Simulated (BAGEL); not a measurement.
# C2H3F3 (1,1,1-trifluoroethane): levels of theory compared

We compute a comparison of 3 runs (HF/STO-3G, HF/3-21G, HF/def2-SVP) of C2H3F3 (1,1,1-trifluoroethane). 

The results are computed with BAGEL 1.2.2.

4 further runs of the same task are left out: 1 that didn't finish, 3 set aside as unsound or not needed.

### Step 1. The structure to begin with

C2H3F3 has 8 atoms, charge 0, and is taken as a singlet. As SMILES, `CC(F)(F)F`. The shape is that of a PBE0-D4/def2-TZVP optimisation.

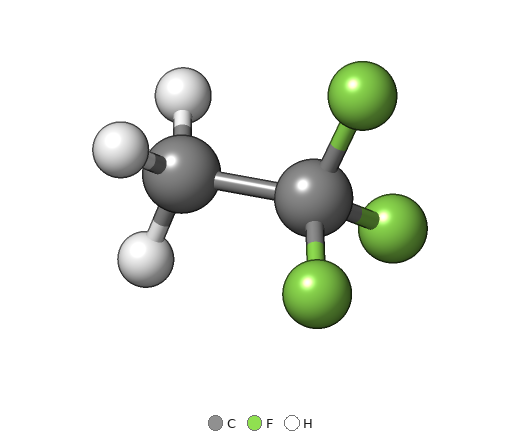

The structure, seen from a chosen angle (carbon grey, fluorine green, hydrogen white).

### Step 2. The energy at HF/STO-3G (run 1)

job.json reads:

```json
{ "bagel": [

{
  "title": "molecule",
  "basis": "sto-3g",
  "df_basis": "qzvpp-jkfit",
  "angstrom": true,
  "geometry": [
    { "atom": "C", "xyz": [      -0.615400,      -0.141500,       0.471500 ] },
    { "atom": "C", "xyz": [       0.557600,       0.109900,      -0.423700 ] },
    { "atom": "F", "xyz": [       1.692800,      -0.382000,       0.093900 ] },
    { "atom": "F", "xyz": [       0.395200,      -0.458200,      -1.627700 ] },
    { "atom": "F", "xyz": [       0.754200,       1.420300,      -0.629900 ] },
    { "atom": "H", "xyz": [      -0.441600,       0.335800,       1.434900 ] },
    { "atom": "H", "xyz": [      -0.738000,      -1.214600,       0.611200 ] },
    { "atom": "H", "xyz": [      -1.512600,       0.273100,       0.014000 ] }
  ]
},

{
  "title": "hf",
  "df": false
},

{
  "title": "print",
  "file": "orbitals.molden",
  "orbitals": true
}

]}
```

Launch:

```console
$ BAGEL_NUM_THREADS=1 BAGEL job.json > job.out
```

The log of the run:

```text
* using 1 threads per process

  ===============================================================
  ===============================================================

  *** Geometry ***

  { "atom" : "C", "xyz" : [     -1.162937,     -0.267396,      0.891006 ] },
  { "atom" : "C", "xyz" : [      1.053711,      0.207681,     -0.800677 ] },
  { "atom" : "F", "xyz" : [      3.198928,     -0.721875,      0.177445 ] },
[... 4 lines of this table left out ...]
  { "atom" : "H", "xyz" : [     -2.858400,      0.516084,      0.026456 ] },

  Number of auxiliary basis functions:      435

  Since a DF basis is specified, we compute 2- and 3-index integrals:
    o Being stored without compression. Storage requirement is 0.003 GB

  Number of basis functions:       28
  Number of electrons      :       42

    * METHOD: MOLECULE                             0.13

  *** RHF ***

  === Nuclear Repulsion ===
   202.1163929879

      * DIIS with orbital gradients will be used.

  === RHF iteration (sto-3g) ===
      0       -370.36103944          0.03352126           0.06
      1       -370.66381738          0.00705199           0.06
      2       -370.68336209          0.00175205           0.05
[... 7 lines of this table left out ...]
     10       -370.68434830          0.00000001           0.04
    * SCF iteration converged.

    * Permanent dipole moment:
           (    0.486225,     0.104053,    -0.371159) a.u.

    * METHOD: HF                                   0.63

    * METHOD: PRINT                                0.00

  ===============================================================
```

Wall time 0.95 s (1 thread of AMD EPYC 7B13 (Zen 3), shared host).

### Step 3. The energy at HF/3-21G (run 2)

calc.json reads:

```json
{ "bagel" : [

{
  "title" : "molecule",
  "basis" : "3-21g",
  "df_basis" : "qzvpp-jkfit",
  "angstrom" : true,
  "geometry" : [
    { "atom" : "C", "xyz" : [      -0.615400,      -0.141500,       0.471500 ] },
    { "atom" : "C", "xyz" : [       0.557600,       0.109900,      -0.423700 ] },
    { "atom" : "F", "xyz" : [       1.692800,      -0.382000,       0.093900 ] },
    { "atom" : "F", "xyz" : [       0.395200,      -0.458200,      -1.627700 ] },
    { "atom" : "F", "xyz" : [       0.754200,       1.420300,      -0.629900 ] },
    { "atom" : "H", "xyz" : [      -0.441600,       0.335800,       1.434900 ] },
    { "atom" : "H", "xyz" : [      -0.738000,      -1.214600,       0.611200 ] },
    { "atom" : "H", "xyz" : [      -1.512600,       0.273100,       0.014000 ] }
  ]
},

{ "title" : "hf", "df" : false },

{ "title" : "print", "file" : "orbitals.molden", "orbitals" : true }

]}
```

Launch:

```console
$ BAGEL_NUM_THREADS=1 BAGEL calc.json > calc.out
```

The log of the run:

```text
* using 1 threads per process

  ===============================================================
  ===============================================================

  *** Geometry ***

  { "atom" : "C", "xyz" : [     -1.162937,     -0.267396,      0.891006 ] },
  { "atom" : "C", "xyz" : [      1.053711,      0.207681,     -0.800677 ] },
  { "atom" : "F", "xyz" : [      3.198928,     -0.721875,      0.177445 ] },
[... 4 lines of this table left out ...]
  { "atom" : "H", "xyz" : [     -2.858400,      0.516084,      0.026456 ] },

  Number of auxiliary basis functions:      435

  Since a DF basis is specified, we compute 2- and 3-index integrals:
    o Being stored without compression. Storage requirement is 0.009 GB

  Number of basis functions:       51
  Number of electrons      :       42

    * METHOD: MOLECULE                             0.13

  *** RHF ***

  === Nuclear Repulsion ===
   202.1163929879

      * DIIS with orbital gradients will be used.

  === RHF iteration (3-21g) ===
      0       -362.25389375          0.04085225           0.06
      1       -372.84477449          0.06790613           0.06
      2       -373.53964585          0.03456898           0.06
[... 10 lines of this table left out ...]
     13       -373.78916517          0.00000001           0.05
    * SCF iteration converged.

    * Permanent dipole moment:
           (    0.827894,     0.177183,    -0.631962) a.u.

    * METHOD: HF                                   0.89

    * METHOD: PRINT                                0.01

  ===============================================================
```

Wall time 1.2 s (1 thread of AMD EPYC 7B13 (Zen 3), shared host).

### Step 4. A single-point energy at HF/def2-SVP (run 3)

job.json reads:

```json
{ "bagel": [

{
  "title": "molecule",
  "basis": "svp",
  "df_basis": "qzvpp-jkfit",
  "angstrom": "true",
  "geometry": [
    { "atom": "C", "xyz": [   -0.615400,   -0.141500,    0.471500 ] },
    { "atom": "C", "xyz": [    0.557600,    0.109900,   -0.423700 ] },
    { "atom": "F", "xyz": [    1.692800,   -0.382000,    0.093900 ] },
    { "atom": "F", "xyz": [    0.395200,   -0.458200,   -1.627700 ] },
    { "atom": "F", "xyz": [    0.754200,    1.420300,   -0.629900 ] },
    { "atom": "H", "xyz": [   -0.441600,    0.335800,    1.434900 ] },
    { "atom": "H", "xyz": [   -0.738000,   -1.214600,    0.611200 ] },
    { "atom": "H", "xyz": [   -1.512600,    0.273100,    0.014000 ] }
  ]
},
{
  "title": "hf",
  "df": "false"
},
{
  "title": "print",
  "file": "orbitals.molden",
  "orbitals": "true"
}

]}
```

Launch:

```console
$ BAGEL_NUM_THREADS=1 BAGEL job.json > job.out
```

The log of the run:

```text
* using 1 threads per process

  ===============================================================
  ===============================================================

  *** Geometry ***

  { "atom" : "C", "xyz" : [     -1.162937,     -0.267396,      0.891006 ] },
  { "atom" : "C", "xyz" : [      1.053711,      0.207681,     -0.800677 ] },
  { "atom" : "F", "xyz" : [      3.198928,     -0.721875,      0.177445 ] },
[... 4 lines of this table left out ...]
  { "atom" : "H", "xyz" : [     -2.858400,      0.516084,      0.026456 ] },

  Number of auxiliary basis functions:      435

  Since a DF basis is specified, we compute 2- and 3-index integrals:
    o Being stored without compression. Storage requirement is 0.025 GB

  Number of basis functions:       85
  Number of electrons      :       42

    * METHOD: MOLECULE                             0.22

  *** RHF ***

  === Nuclear Repulsion ===
   202.1163929879

      * DIIS with orbital gradients will be used.

  === RHF iteration (svp) ===
      0       -359.85274420          0.04405123           0.44
      1       -373.71154777          0.05521467           0.44
      2       -375.20688001          0.02475856           0.42
[... 10 lines of this table left out ...]
     13       -375.52428098          0.00000001           0.35
    * SCF iteration converged.

    * Permanent dipole moment:
           (    0.796197,     0.170356,    -0.607792) a.u.

    * METHOD: HF                                   5.78

    * METHOD: PRINT                                0.03

  ===============================================================
```

Wall time 6.6 s (1 thread of AMD EPYC 7B13 (Zen 3), shared host).

### Step 5. The series

```csv
run,level,energy (Eh),dipole moment (D),HOMO energy (eV),LUMO energy (eV),wall time
1,HF/STO-3G,-370.684348,1.58,-11.29,15.13,0.95 s
2,HF/3-21G,-373.789165,2.69,-15.11,7.47,1.2 s
3,HF/def2-SVP,-375.524281,2.58,-15.51,4.89,6.6 s
```

### Step 6. Outcome

| quantity | value |
| --- | --- |
| run 3: total energy | -375.52428 Eh |
| run 3: dipole moment | 2.58 D |
| run 3: HOMO energy | -15.51 eV |
| run 3: LUMO energy | 4.89 eV |
| run 3: HOMO–LUMO gap | 20.40 eV |

**Reading.** The dipole moment (its size) runs from 1.58 D (HF/STO-3G) to 2.69 D (HF/3-21G). The HOMO–LUMO gap runs from 20.40 eV (HF/def2-SVP) to 26.42 eV (HF/STO-3G). In run 1 the basis is minimal, so the values are rough. All runs together took 8.8 s, the longest 6.6 s.
